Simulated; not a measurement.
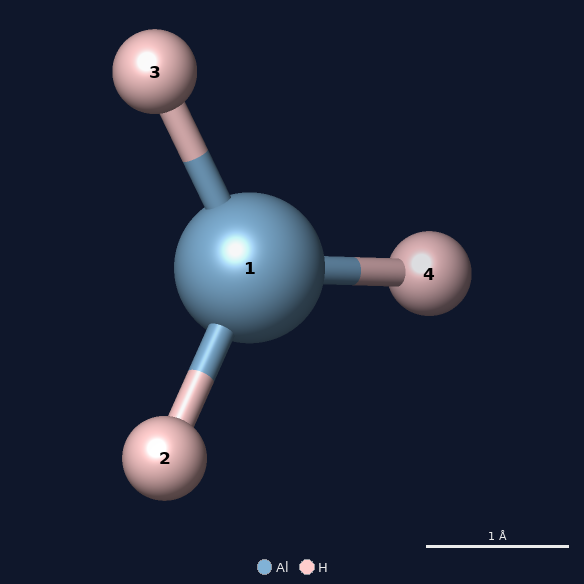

Orthographic view with a scale bar. The computed structure is the end point of a PBE0-D4/def2-TZVP optimisation.

Reconstruct the coordinates (Å) as seen: x to the right, y up, z towards the viewer, origin at the mean of the atomic positions.

```xyz
4
AlH3
Al   0.00   0.00   0.00
H   -0.60  -1.35   0.58
H   -0.67   1.39   0.37
H    1.27  -0.04  -0.95
```

Cost: the PBE0-D4/def2-TZVP relaxation behind this (4 atoms in its input) needed 0.8 s on 4 threads of Intel Xeon Platinum 8488C. The host was shared, and the program was a development build.
